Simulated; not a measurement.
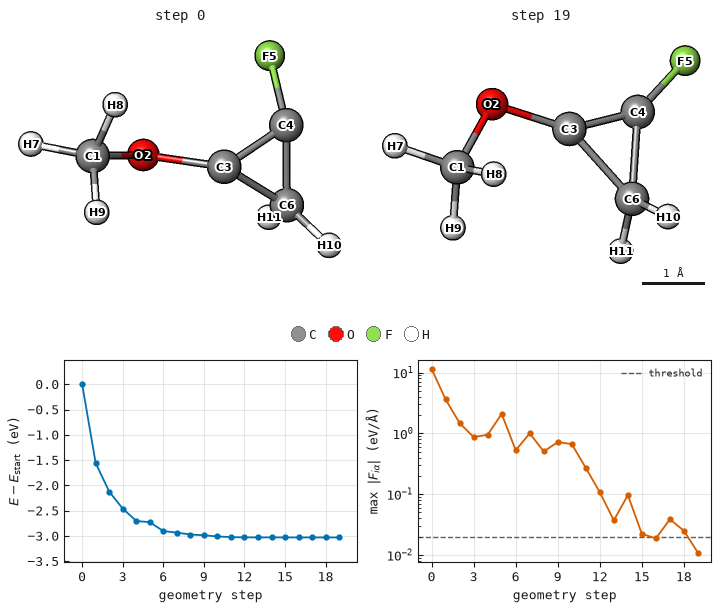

First and last geometry of a relaxation of C4H5FO, with the history of the run. The picture is a ball-and-stick view, seen at a tilt.

The run prepares the start of a later molecular dynamics calculation, from a guessed geometry.

Method: UKS PBE0/STO-3G.

Input file:
```yaml
crystal:
  periodic: [false, false, false]
  atoms:
    - { symbol: C, position_ang: [-0.3869, -0.5352, 1.7623] }
    - { symbol: O, position_ang: [-0.184, -0.7904, 0.3816] }
    - { symbol: C, position_ang: [0.1238, 0.3746, -0.2781] }
    - { symbol: C, position_ang: [-0.3798, 0.7797, -1.3892] }
    - { symbol: F, position_ang: [-1.4428, 0.0223, -1.9316] }
    - { symbol: C, position_ang: [0.9485, 0.4895, -1.4666] }
    - { symbol: H, position_ang: [-0.6712, -1.4213, 2.2615] }
    - { symbol: H, position_ang: [-1.24, 0.2194, 1.8446] }
    - { symbol: H, position_ang: [0.4607, -0.0604, 2.2771] }
    - { symbol: H, position_ang: [1.623, 1.3141, -1.5125] }
    - { symbol: H, position_ang: [1.2141, -0.4492, -1.9284] }
magnetization:
  spin_polarized: true
basis:
  gaussian: { orbitals: STO-3G }
hamiltonian:
  xc: pbe0
relax:
  f_tol: 0.02
  max_steps: 40
```

Run as
```bash
dft run input.yaml --threads 1 --pin off --max-ram 2048MiB --backend cpu --events-out ev --progress --plain --runs-dir out
```

**Read the history and describe the run.**

It converged. Over 19 geometry steps the energy falls by 3.030 eV. Largest force component: 11 eV/Å at the start, 0.011 eV/Å at the end. The forces were under the threshold at step 16 (counted from 0), but the run went on from there. The largest move after the best rigid fit is that of H8, 1.20 Å. Largest moves by element: H 1.20 Å, F 1.08 Å, O 0.90 Å, C 0.80 Å. Near-neighbour distances that change, for instance: C4–C6 1.362 → 1.519 Å, C3–C6 1.451 → 1.527 Å, C4–F5 1.413 → 1.343 Å, C1–O2 1.419 → 1.470 Å. Among the angles between lasting bonds that change: C3–C4–F5 117.2° → 151.5°, O2–C3–C4 126.5° → 148.8°, O2–C3–C6 126.0° → 147.0°. The run took 61 s on 1 thread of Arm Neoverse V2, on a shared host, peak memory 0.14 GiB.

Limits of the set-up: STO-3G is a minimal basis, so the numbers are rough.
